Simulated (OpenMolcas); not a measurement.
# One shape, several levels: SiNH5O (SMILES N[SiH2]O)

We compute a comparison of 5 runs (HF/3-21G, HF/def2-SVP, B3LYP/6-31G*, PBE/6-31G*, BLYP/6-311G**) of SiNH5O. 

The calculation is run with OpenMolcas 26.06.

1 further run of the same task is left out (set aside as unsound or not needed).

## (1) The molecule

SiNH5O has 8 atoms, charge 0, and is taken as a singlet. SMILES: `N[SiH2]O`. The coordinates come from a GFN2-xTB relaxation. This is one conformer, not always the lowest.

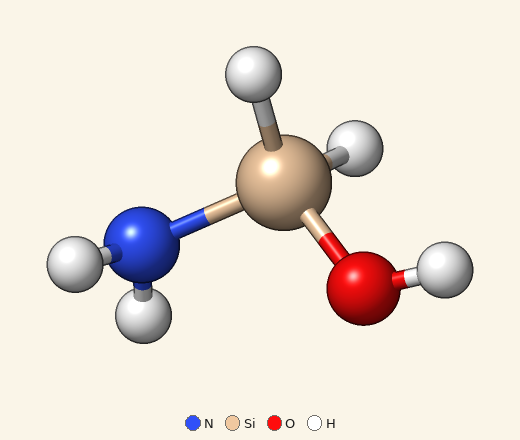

Viewed from a chosen angle; nitrogen blue, silicon light orange, oxygen red, hydrogen white.

## (2) Energy and gradient at HF/3-21G (run 1)

job.input

```
&GATEWAY
  BasLib
  $CurrDir
  Coord
  8
  angstrom
  N       -0.842420       0.740220      -0.764180
  Si       0.472990       0.124020       0.150980
  O        0.110280      -1.357500       0.745430
  H       -1.079680       0.277190      -1.626710
  H       -1.688450       0.985350      -0.275800
  H        0.690110       1.056290       1.254080
  H        1.608210       0.021470      -0.762180
  H        0.728970      -1.847050       1.278380
  Basis
  3-21G
  Group
  NoSym

&SEWARD

&SCF
  Thresholds
  1e-10 1e-07 1e-07 1e-05
  PrOrbitals
  0

&ALASKA
```

The basis set 3-21G is read from a file made from the Basis Set Exchange's data (not shown).

The run is started by

```console
export MOLCAS_MEM=1860
pymolcas job.input > job.log
```

Log:

```text
--- Start Module: gateway ---
[...]
--- Stop Module: gateway /rc=_RC_ALL_IS_WELL_ ---
[...]
      Basis functions           41
[...]
--- Start Module: scf ---
[...]
       Convergence after  12 Iterations
[...]
::    Total SCF energy                               -418.9503154899
[...]
      Total spin, S                                     0.0000000000
[...]
      Total electronic charge=   34.000000
      Total            charge=   -0.000000
[...]
      Dipole Moment (debye):
      Origin of the operator (angstrom)=    0.0549   -0.1171    0.0843
                   X=  4.8469E-01               Y= -7.7256E-01               Z=  6.3392E-01           Total=  1.1107E+00
      Quadrupole Moment (debye*angstrom):
[...]
 *              Molecular gradients               *
 **************************************************
  Irreducible representation: a
 ------------------------------------------------------------------------------------------
                              X                       Y                       Z
 ------------------------------------------------------------------------------------------
  N1                2.02517099821193E-02    8.58850002619249E-03    4.59146527451093E-03
  SI2              -1.49590397641397E-03   -2.15638321988481E-02    1.05803917027955E-02
  O3                3.53311388582522E-03    2.22179992019811E-02   -9.83569958296648E-03
  H4               -2.86023599282759E-03   -6.34735196947855E-03    2.29032245481298E-03
  H5               -2.62372228779828E-03   -6.45554658443226E-03    1.86451343460869E-03
  H6               -5.31764212839148E-03   -6.58086367323207E-03   -5.98496051248620E-03
  H7               -9.67727901295001E-03   -1.67217232595679E-03    3.36276831837523E-03
  H8               -1.81004046961863E-03    1.18132675237939E-02   -6.86880108962828E-03
[...]
```

It took 1.8 s on 1 thread of Arm Neoverse V2, shared host; peak memory 0.37 GiB.

## (3) Energy and gradient at HF/def2-SVP (run 2)

run.inp

```
>>> EXPORT MOLCAS_PRINT=2

&GATEWAY
 BasLib=$CurrDir
 Coord
 8
 bohr
 N     -1.59194308     1.39881307    -1.44409091
 Si     0.89382156     0.23436383     0.28531085
 O      0.20839900    -2.56530321     1.40865855
 H     -2.04029950     0.52381318    -3.07403638
 H     -3.19070808     1.86204164    -0.52118647
 H      1.30411890     1.99609881     2.36986774
 H      3.03907645     0.04057242    -1.44031146
 H      1.37755365    -3.49041864     2.41578808
 Basis=def2-SVP
 Group=NoSym

&SEWARD

&SCF
 Thresholds=1e-10 1e-07 1e-07 1e-05
 PrOrbitals=1 2

&ALASKA
```

The basis set def2-SVP is read from a file made from the Basis Set Exchange's data (not shown).

The run is started by

```console
export MOLCAS_MEM=1860
pymolcas run.inp > run.log
```

Log:

```text
--- Start Module: gateway ---
[...]
--- Stop Module: gateway /rc=_RC_ALL_IS_WELL_ ---
[...]
      Basis functions           71
[...]
--- Start Module: scf ---
[...]
       Convergence after  14 Iterations
[...]
::    Total SCF energy                               -421.0301325224
[...]
      Total spin, S                                     0.0000000000
[...]
      Total electronic charge=   34.000000
      Total            charge=   -0.000000
[...]
      Dipole Moment (debye):
      Origin of the operator (angstrom)=    0.0549   -0.1171    0.0843
                   X=  2.1214E-01               Y= -7.1306E-01               Z=  4.7589E-01           Total=  8.8314E-01
      Quadrupole Moment (debye*angstrom):
[...]
 *              Molecular gradients               *
 **************************************************
  Irreducible representation: a
 ------------------------------------------------------------------------------------------
                              X                       Y                       Z
 ------------------------------------------------------------------------------------------
  N1                6.07206288972240E-03    2.70948595245102E-03    1.34971327300093E-03
  SI2               1.21972080584278E-02   -7.53993585579149E-03    9.49769934014588E-03
  O3               -5.98269403722895E-03    1.78494735383961E-02   -1.19228980443755E-02
  H4               -1.46562913866255E-03   -2.83742614911042E-03   -2.65155505523662E-03
  H5               -3.49833945235734E-03   -3.06910328134347E-04    1.97575998436905E-03
  H6               -5.27490774069350E-03   -4.32298288347965E-03   -5.62373708441699E-03
  H7               -8.68171424017694E-03   -4.62783820108573E-04    1.71836793480695E-03
  H8                6.63401366089555E-03   -5.08892045424236E-03    5.65664965175250E-03
[...]
```

Wall time 4.2 s (1 thread of Arm Neoverse V2, shared host); peak memory 0.42 GiB.

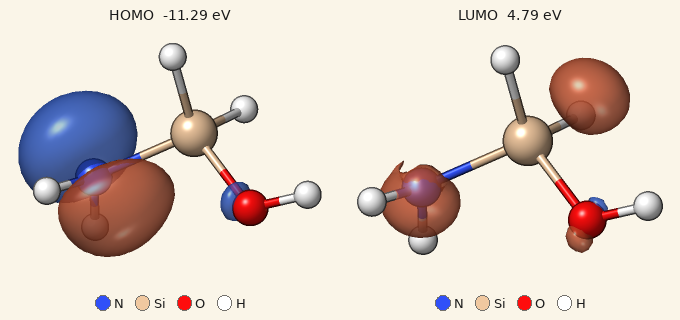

Frontier orbitals of this run, surfaces at ±0.2 Å^-3/2.

Runs 3 to 4 aren't shown in full; the table further down has their settings and results.

## (4) Energy and gradient at BLYP/6-311G(d,p) (run 5)

job.inp

```
>>> EXPORT MOLCAS_PRINT=2

&GATEWAY
 BasLib=$CurrDir
 Coord
 8
 angstrom
 N       -0.842420       0.740220      -0.764180
 Si       0.472990       0.124020       0.150980
 O        0.110280      -1.357500       0.745430
 H       -1.079680       0.277190      -1.626710
 H       -1.688450       0.985350      -0.275800
 H        0.690110       1.056290       1.254080
 H        1.608210       0.021470      -0.762180
 H        0.728970      -1.847050       1.278380
 Basis=6-311Gss
 Group=NoSym

&SEWARD
 GridInput
 Grid=UltraFine
 End of Grid

&SCF
 KSDFT=BLYP
 Thresholds=1e-10 1e-07 1e-07 1e-05
 PrOrbitals=1

&ALASKA
```

The basis set 6-311G** is read from a file made from the Basis Set Exchange's data (not shown).

The run is started by

```console
export MOLCAS_MEM=1860
pymolcas job.inp > job.log
```

Log:

```text
--- Start Module: gateway ---
[...]
--- Stop Module: gateway /rc=_RC_ALL_IS_WELL_ ---
[...]
      Basis functions           92
[...]
--- Start Module: scf ---
[...]
       Convergence after  15 Iterations
[...]
::    Total KS-DFT energy                            -422.5464973985
[...]
      Total spin, S                                     0.0000000000
[...]
      Total electronic charge=   34.000000
      Total            charge=   -0.000000
[...]
      Dipole Moment (debye):
      Origin of the operator (angstrom)=    0.0549   -0.1171    0.0843
                   X= -1.3068E-02               Y= -7.2753E-01               Z=  3.7923E-01           Total=  8.2054E-01
      Quadrupole Moment (debye*angstrom):
[...]
 *              Molecular gradients               *
 **************************************************
  Irreducible representation: a
 ------------------------------------------------------------------------------------------
                              X                       Y                       Z
 ------------------------------------------------------------------------------------------
  N1               -2.34815452016335E-03   -3.52433449250000E-03    8.03046446893774E-04
  SI2               2.32183001295994E-03   -1.06444680731927E-02    6.57803975624627E-03
  O3                1.62989891270904E-02    1.74266856524401E-02   -1.54463570735164E-03
  H4                1.50300854028607E-03    3.31473354345535E-03    9.55530868495380E-03
  H5                8.06090525341752E-03   -4.13508575489407E-03   -4.89546620639247E-03
  H6               -4.12379058986290E-03   -9.31475609402410E-03   -7.85067035391496E-03
  H7               -1.08163831151833E-02   -1.73166492235879E-03    6.71256825160693E-03
  H8               -1.08964047085642E-02    8.60889014092647E-03   -9.35819087203171E-03
[...]
```

Run time: 31 s. Hardware: 1 thread of Arm Neoverse V2, shared host; peak memory 0.5 GiB.

## (5) All runs side by side

```
run                               level  integration grid  energy (Eh)  dipole moment (D)  HOMO energy (eV)  LUMO energy (eV)  wall time
  1                            HF/3-21G                 –  -418.950315               1.11            -10.94              5.37      1.8 s
  2                         HF/def2-SVP                 –  -421.030133               0.88            -11.29              4.79      4.2 s
  3  B3LYP/6-31G* (spherical functions)         UltraFine  -422.524947               0.87             -7.08              1.24       17 s
  4    PBE/6-31G* (spherical functions)         UltraFine  -422.191791               0.87             -5.86              0.64       19 s
  5                       BLYP/6-311G**         UltraFine  -422.546497               0.82             -5.96              0.22       31 s
```

## (6) Summary of results

```
                       quantity          value
            run 5: total energy  -422.54650 Eh
           run 5: dipole moment         0.82 D
             run 5: HOMO energy       -5.96 eV
             run 5: LUMO energy        0.22 eV
           run 5: HOMO–LUMO gap        6.18 eV
run 5: largest force on an atom     1.230 eV/Å
```

The dipole moment (its size) runs from 0.82 D (BLYP/6-311G**) to 1.11 D (HF/3-21G). The two ends differ in method and basis. The HOMO–LUMO gap runs from 6.18 eV (BLYP/6-311G**) to 16.32 eV (HF/3-21G). Totals of different functionals can't be ranked against each other. All runs together took 73 s, the longest 31 s.
